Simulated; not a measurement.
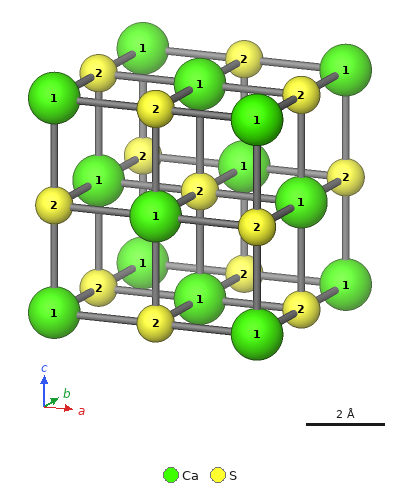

Figure 1. The input geometry (ball-and-stick view of the cell 4 times as large as that of the calculation, set on its symmetry axes, seen slightly off an axis; atoms are numbered from 1 in the order of the input). An atom can appear more than once, as a periodic image. Near neighbours in the periodic cell (some may lie outside the picture): Ca has 6 S at 2.85 Å; S has 6 Ca at 2.85 Å.

Single-point calculation of CaS

- system: CaS (2 atoms in the cell)
- method: DFT, PBE, plane waves, PAW, no spin polarisation

The structure was built on a prototype by a generator. The geometry comes from this level: r2SCAN. Figures and captions count atoms from 1; the log counts them from 0 in places.

Input file
```yaml
crystal:
  lattice:
    - [0.0, 2.8479451031, 2.8479451031]
    - [2.8479451031, 0.0, 2.8479451031]
    - [2.8479451031, 2.8479451031, 0.0]
  atoms:
    - { symbol: Ca, position: [0.0, 0.0, 0.0] }
    - { symbol: S, position: [0.5, 0.5, 0.5] }
kpoints:
  mp_grid: { grid: [6, 6, 6] }
hamiltonian:
  xc: pbe
scf:
  occupations: { method: fixed }
  n_extra_bands: 4
output:
  forces: true
  stress: true
  eigenvalues: true
  write_density: true
  write_potential: true
  elf: true
  volumetric_format: npy
```

Run on 4 threads of Arm Neoverse V1, 112 GiB of memory available, shared host.

Launched with:
```bash
dft run input.yaml --threads 4 --pin off --max-ram 3686MiB --backend cpu --events-out ev --progress --plain --runs-dir out
```

What the program printed
```
scf.n_extra_bands = 4 over 8 filled bands (N_el = 16.0): the run solves 12 bands
Engine: dft, aarch64-unknown-linux-gnu
Pseudopotentials: kind: paw
Pseudopotential: Ca, paw, valence charge 10, recommended cutoff 420 eV (normal), Ca.paw
Pseudopotential: S, paw, valence charge 6, recommended cutoff 420 eV (normal), S.paw
Functional definition: PBE
  parameter kappa = 0.804
  parameter beta = 0.06672455060314922
  exchange = pbe_x(kappa = kappa, mu = beta*pi^2/3)
  correlation = pbe_c(beta = beta)
Crystal: 2 atoms, lattice volume = 46.198 Å³
Basis set: ecut = 420 eV, 893 PW (Γ), exchange–correlation on 54×54×54 points (8 copies of the dense FFT grid, shifted against one another)
Bands: 12, of which v1, the nominal top of the filled ones, is band 8 counted from 1 (7 counted from 0)
Symmetry: 48 space group operations
Space group: Fm-3m (ITA 225), of the structure as read, at distance tolerance 3.6e-5 Å
k-points: 16 of 216
Non-local potential: Ca, projectors of the file, l = 0: 3, l = 1: 2, l = 2: 2
Non-local potential: S, projectors of the file, l = 0: 2, l = 1: 2, l = 2: 2
PAW form: soft (Blöchl's): semilocal exchange-correlation on the pseudo side does not see the compensation charge
PAW one-centre angular grid: Ca, 110 points (default); XC on 64 Gauss nodes
PAW one-centre angular grid: S, 110 points (default); XC on 64 Gauss nodes
Initial density: superposition of atomic densities (neutral atoms: chi_scale 0, normalization atom), corrected by the library's trained network
Initial wavefunctions: pseudopotential atomic-orbital guess
Functional: x = pbe(κ = 0.804, μ = 0.2195149727645171), c = pbe(β = 0.06672455060314922)
SCF iter   1: F=—  HF=-2723.260965 eV  |F-HF|=—  |Δ(HF+E_count)|=         —  Δρ=3.60e-4  dr2=3.62e-5  ethr=1.77e-3  ⟨swp⟩=4.7  Hψ=1083  notcnv=0  defer=8
preconditioner: auto → none  [insulator: Δε(μ)=2.358 eV  Ē_g=16.323 eV  n_scr=14 (ndim 8)  ℏωp=20.4 eV  f_vac=0.000  ε∞_Penn≈2.6]
SCF iter   2: F=—  HF=-2723.260991 eV  |F-HF|=—  |Δ(HF+E_count)|=   2.61e-5  Δρ=2.86e-4  dr2=5.90e-5  ethr=2.26e-7  ⟨swp⟩=3.1  Hψ=533  notcnv=0  defer=27
SCF iter   3: F=—  HF=-2723.260991 eV  |F-HF|=—  |Δ(HF+E_count)|=   3.32e-7  Δρ=9.06e-5  dr2=1.45e-6  ethr=2.26e-7  ⟨swp⟩=2.8  Hψ=344  notcnv=0  defer=28
SCF iter   4: F=—  HF=-2723.261003 eV  |F-HF|=—  |Δ(HF+E_count)|=   1.15e-5  Δρ=4.21e-5  dr2=5.26e-7  ethr=9.03e-9  ⟨swp⟩=2.1  Hψ=301  notcnv=0  defer=28
iter 5 did not close the SCF: its close was put off for the readings that it lacked (scf_convergence_deferred on its scf_iter line)
SCF iter   5: F=-2723.261005 eV  HF=-2723.261005 eV  |F-HF|=5.55e-8  |Δ(HF+E_count)|=   2.15e-6  Δρ=1.07e-5  dr2=8.02e-8  ethr=3.29e-9  ⟨swp⟩=2.6  Hψ=286  notcnv=0  defer=28
SCF iter   6: F=-2723.261005 eV  HF=-2723.261005 eV  |F-HF|=4.70e-9  |Δ(HF+E_count)|=   9.92e-9  Δρ=3.04e-6  dr2=6.58e-9  ethr=5.01e-10  ⟨swp⟩=9.3  Hψ=1587  notcnv=0
SCF 1 converged in 6 iterations: F = -2723.261005 eV  dr2 = 6.58e-9
  greatest PAW one-centre occupation: 0.995 electrons in one spin orbital (limit 2), on the Ca atom at site 0 (counted from 0), in its partial waves of l = 0
```

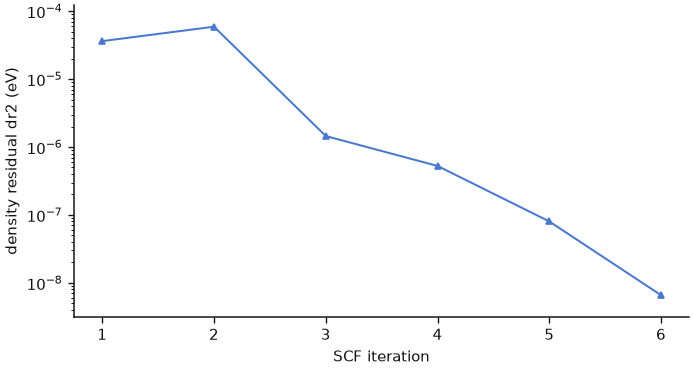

Figure 2. Convergence of the self-consistent field: density residual dr2 against the SCF iteration. The residual falls almost steadily, with no more than small rises.

```
SCF converged after 6 iterations
Free energy (F): -2723.261005 eV
Harris-Foulkes:  -2723.261005 eV  (|F-HF|=4.70e-9)
Internal energy: -2723.261005 eV  (E = F + TS)
E sigma→0 (E₀):  -2723.261005 eV
Fermi energy:    5.964608 eV
--- Per-component energies (eV) ---
  E_band       = -134.712779
  E_kinetic    = 386.548823
  E_local      = -823.962489  (includes V_loc(G=0)·N_el)
  E_nonlocal   = 91.670996
  E_hartree    = 270.668047
  E_xc         = -236.042782
  E_vxc        = -260.849363  (∫ρ·V_xc dr)
  E_paw        = -1458.667976  (= ΣΔE_a)
  E_vpaw       = -69.457917  (= ΣTr[D̂ρ^β])
  E_aug_tail   = -0.000004  (compensation charges beyond the density's cutoff)
  E_ewald      = -953.475620
  E_smearing   = -0.000000  (= −TS)
  E_closure    = 0.000000  (closes the sum)
  Σ components = -2723.261005   (vs F -2723.261005, Δ=0.00e0)
--- Forces (eV/Å), atoms counted from 1 ---
  atom   1  Ca    -0.00000000     0.00000000     0.00000000
  atom   2  S      0.00000000     0.00000000     0.00000000
  max |Σ_I F_I| component: 5.72e-30 eV/Å
--- Stress (GPa, compression-positive) ---
        0.491165       0.000000       0.000000
        0.000000       0.491165      -0.000000
       -0.000000       0.000000       0.491165
  P = ⅓ Tr σ = 0.4912 GPa (4.912 kbar)
--- Band table (eV; the first three rows and the last of 16) ---
  k-point 0: bands = ["-33.2491", "-14.2277", "-14.2277", "-14.2277", "-5.3535", "5.9646", "5.9646", "5.9646", "10.1157", "10.1281", "10.1281", "10.1281"]
  k-point 1: bands = ["-33.2463", "-14.2702", "-14.2310", "-14.2310", "-5.1691", "4.9242", "5.5998", "5.5998", "10.1382", "10.5153", "10.5153", "11.3418"]
  k-point 2: bands = ["-33.2406", "-14.3529", "-14.2375", "-14.2375", "-4.7691", "3.4817", "5.0423", "5.0423", "10.4992", "11.4412", "11.4412", "12.6298"]
  k-point 15: bands = ["-33.2342", "-14.3309", "-14.2943", "-14.2834", "-4.6456", "3.9085", "4.5633", "4.5874", "9.6373", "11.8581", "11.8666", "12.4822"]
```

File rho_z.tsv
```
# z_ang	rho[e/angstrom^3]
# format = dft-planar-average/11
# lattice	0.000000000	2.847945103	2.847945103
# lattice	2.847945103	0.000000000	2.847945103
# lattice	2.847945103	2.847945103	0.000000000
# sites	2
# site	20	0.000000000	0.000000000	0.000000000
# site	16	2.847945103	2.847945103	2.847945103
0.000000	6.117030e-1
0.149170	5.915383e-1
0.298341	5.342198e-1
0.447511	4.508780e-1
0.596682	3.610331e-1
0.745852	2.864660e-1
0.895023	2.417398e-1
1.044193	2.290632e-1
1.193364	2.401661e-1
1.342534	2.619651e-1
1.491705	2.823613e-1
1.640875	2.944546e-1
1.790046	2.980699e-1
1.939216	2.977026e-1
2.088387	2.977026e-1
2.237557	2.980699e-1
2.386727	2.944546e-1
2.535898	2.823613e-1
2.685068	2.619651e-1
2.834239	2.401661e-1
2.983409	2.290632e-1
3.132580	2.417398e-1
3.281750	2.864660e-1
3.430921	3.610331e-1
3.580091	4.508780e-1
3.729262	5.342198e-1
3.878432	5.915383e-1
```

File v_z.tsv
```
# z_ang	v_es[eV]	v_tot[eV]
# format = dft-planar-average/11
# xc	pbe
# density_cutoff_ev	1680
# datasets	Ca=:simpson_from_first_knot:soft	S=:simpson_from_first_knot:soft
# lattice	0.000000000	2.847945103	2.847945103
# lattice	2.847945103	0.000000000	2.847945103
# lattice	2.847945103	2.847945103	0.000000000
# sites	2
# site	20	0.000000000	0.000000000	0.000000000
# site	16	2.847945103	2.847945103	2.847945103
0.000000	-4.675884e-1	-1.003507e1
0.149170	-2.051161e-1	-9.738936e0
0.298341	5.431413e-1	-8.898719e0
0.447511	1.659083e0	-7.652623e0
0.596682	2.955654e0	-6.208034e0
0.745852	4.196979e0	-4.822140e0
0.895023	5.136097e0	-3.780007e0
1.044193	5.529716e0	-3.372547e0
1.193364	5.298556e0	-3.688799e0
1.342534	4.663618e0	-4.482374e0
1.491705	4.010389e0	-5.364449e0
1.640875	3.573520e0	-6.095868e0
1.790046	3.357473e0	-6.599812e0
1.939216	3.277219e0	-6.855245e0
2.088387	3.277219e0	-6.855245e0
2.237557	3.357473e0	-6.599812e0
2.386727	3.573520e0	-6.095868e0
2.535898	4.010389e0	-5.364449e0
2.685068	4.663618e0	-4.482374e0
2.834239	5.298556e0	-3.688799e0
2.983409	5.529716e0	-3.372547e0
3.132580	5.136097e0	-3.780007e0
3.281750	4.196979e0	-4.822140e0
3.430921	2.955654e0	-6.208034e0
3.580091	1.659083e0	-7.652623e0
3.729262	5.431413e-1	-8.898719e0
3.878432	-2.051161e-1	-9.738936e0
```

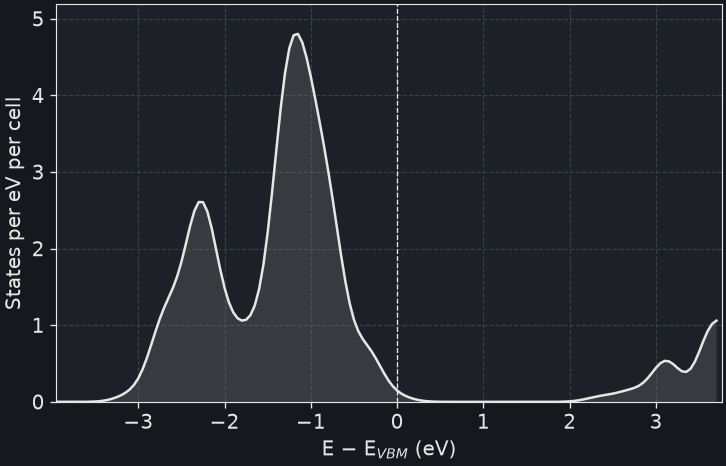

Figure 3. Density of states (the curve is built from the levels of the k mesh with Gaussians 0.4 eV wide, which also blur the band edges), with energies from the valence-band top. There is a gap of 2.36 eV on the k-point mesh. Small ripples come from the finite k-point mesh.

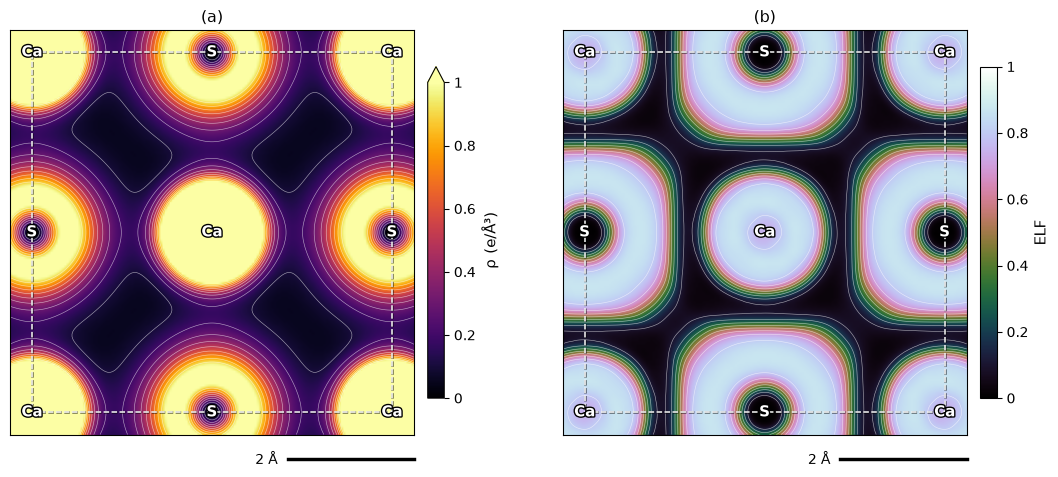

Figure 4. (a) valence pseudo-density; (b) electron localisation function on the (010) plane of the conventional cell. Away from the nuclei the density in this plane falls to 0.05 e/Å³ at its lowest. The strong features right at Ca lie inside the PAW spheres (semicore, d or f shells) and say nothing about bonding. Core electrons are frozen (PAW), so the fields are smoothed inside the atomic spheres.

Summary

- outcome: converged
- space group (tolerance 0.01 Å): Fm-3m (225)
- electrons treated: 16
- free energy: −2723.2610 eV
- Fermi energy: 5.965 eV
- gap on the k-point mesh: 2.36 eV
- pressure: 0.49 GPa
- largest force (length of the vector): under 0.001 eV/Å
- peak memory: 0.28 GiB

Run time: the PBE single point behind this (2 atoms in its input) took 0.46 s (wall time) on 4 threads of Arm Neoverse V1. The machine was shared with other jobs. The program was a development build.
